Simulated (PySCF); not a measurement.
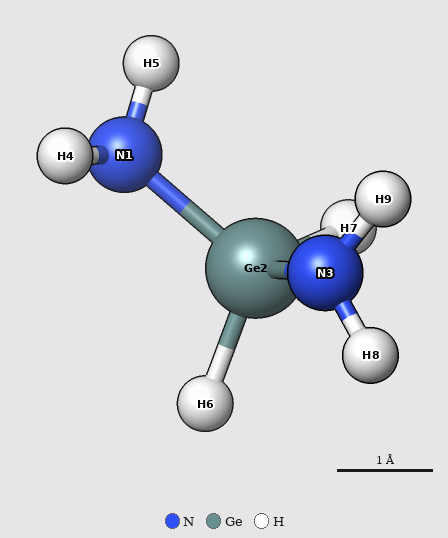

Fig. 1: The structure as given in the input (ball-and-stick view, seen at a tilt; atoms are numbered from 1 in the order of the input). Sticks mark near contacts.

Core-level calculation, with input and output: GeN₂H₆

GeN₂H₆, SMILES [NH2][GeH2][NH2], computed with delta-SCF UKS SCAN, pcX-2 on the ionised atom, pcseg-1 elsewhere, non-relativistic (PySCF 2.14.0).

It belongs to a series of runs on one base structure; here: no relativity. Figures and captions count atoms from 1; the log counts them from 0 in places.

**Log**
```
ground state, core basis on atom 0 (N), 116 functions
  cycle   1  E = -2189.72192305  |g| = 6.58e-01
  cycle   2  E = -2189.53297743  |g| = 1.11e+00
  cycle   3  E = -2189.81208544  |g| = 8.10e-02
  cycle   4  E = -2189.81372903  |g| = 2.79e-02
  cycle   5  E = -2189.81383782  |g| = 1.78e-02
  cycle   6  E = -2189.81390256  |g| = 3.83e-03
  cycle   7  E = -2189.81390967  |g| = 1.18e-03
  cycle   8  E = -2189.81390878  |g| = 1.34e-04
  E(ground) = -2189.94701147 Eh
hole in N 1s of atom 0
  cycle   1  E = -2174.25815742  |g| = 1.85e+00
  cycle   2  E = -2173.25512574  |g| = 2.21e+00
  cycle   3  E = -2174.80325923  |g| = 5.96e-01
  cycle   4  E = -2174.86295681  |g| = 4.46e-01
  cycle   5  E = -2174.95742838  |g| = 8.26e-02
  cycle   6  E = -2174.96051220  |g| = 1.02e-02
  cycle   7  E = -2174.96058052  |g| = 3.76e-03
  cycle   8  E = -2174.96058752  |g| = 1.31e-03
  cycle   9  E = -2174.96058903  |g| = 5.25e-04
  cycle  10  E = -2174.96058826  |g| = 1.23e-04
  E(ion) = -2175.09376542 Eh   <S^2> = 0.7657   hole on atom = 1.000   binding energy = 404.177 eV
```

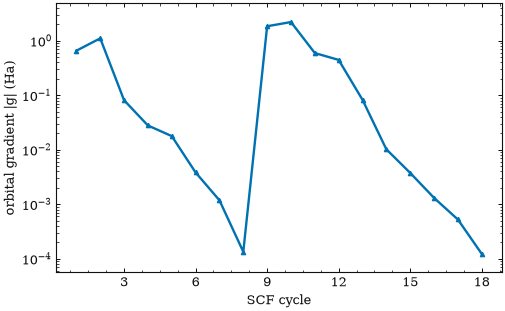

Fig. 2: Convergence of the self-consistent field: orbital gradient |g| against the SCF cycle. All cycles printed in the log are drawn one after another.

This output came from the following input.

**The input**
```
{"job": {"kind": "xps", "x2c": false}, "charge": 0, "multiplicity": 1}
N      1.434878    -0.331921     0.402835
Ge    -0.233470     0.399719     0.227326
N     -1.509989    -0.888956    -0.082063
H      1.460655    -1.187125     0.952962
H      1.919192    -0.496440    -0.475116
H     -0.653733     1.055533     1.554159
H     -0.088798     1.452888    -0.896906
H     -2.453591    -0.624626     0.190140
H     -1.538918    -1.269438    -1.024316
```

The first line tells a small driver script what to run in PySCF; the rest is the geometry in Å.

Command:
```bash
OMP_NUM_THREADS=1 python <driver script> task.json out
```

**Summary**

```csv
quantity,value
outcome,converged
hardware,"1 CPU thread, shared host"
wall time,4 s
peak memory,0.39 GiB
```

Hardware: one thread of Intel Xeon Platinum 8259CL. The machine was shared with other jobs.
